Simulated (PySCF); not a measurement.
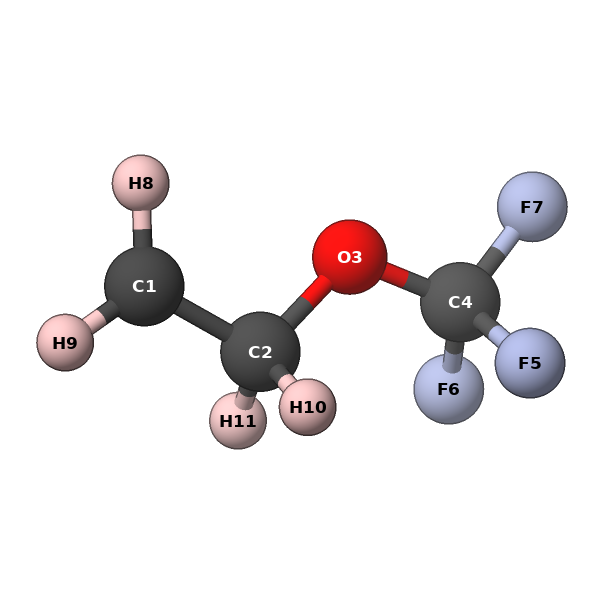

State: neutral, doublet. The geometry was computed by an optimisation with GFN2-xTB. No frequency run is at hand to confirm it as a minimum. Level of theory: UKS B3LYP, pcH-1 on C F H O, non-relativistic (PySCF 2.14.0). Fermi-contact and spin-dipolar terms alone, no spin-orbit part.

Which nucleus has the largest dipolar (anisotropic) hyperfine coupling?

13C at C1: principal values −83.2, −82.6, 165.8 MHz.

List the isotropic and dipolar parts for the nuclei with the largest dipolar parts, one of each equivalent set. Atoms whose distances differ by more than 0.02 Å in this geometry are listed apart.

| atom | isotope | a_iso (MHz) | dipolar part (MHz) |
| --- | --- | --- | --- |
| C1 | 13C | 88.1 | −83.2, −82.6, 165.8 |
| H9 | 1H | −64.6 | −39.9, −0.5, 40.5 |
| H8 | 1H | −67.0 | −40.3, −0.1, 40.4 |
| H11 | 1H | 119.3 | −5.5, −4.0, 9.5 |
| H10 | 1H | 134.8 | −5.8, −3.4, 9.2 |
| F5 | 19F | 4.1 | −2.9, −2.4, 5.3 |
| F6 | 19F | 2.6 | −2.5, −1.6, 4.1 |
| C2 | 13C | −40.9 | −2.7, 0.6, 2.1 |

Cost: the PySCF run behind this (11 atoms in its input) took 37 s of wall time on one thread of Arm Neoverse V2, with a peak memory of 0.75 GiB. The host was shared, so the time is rough.
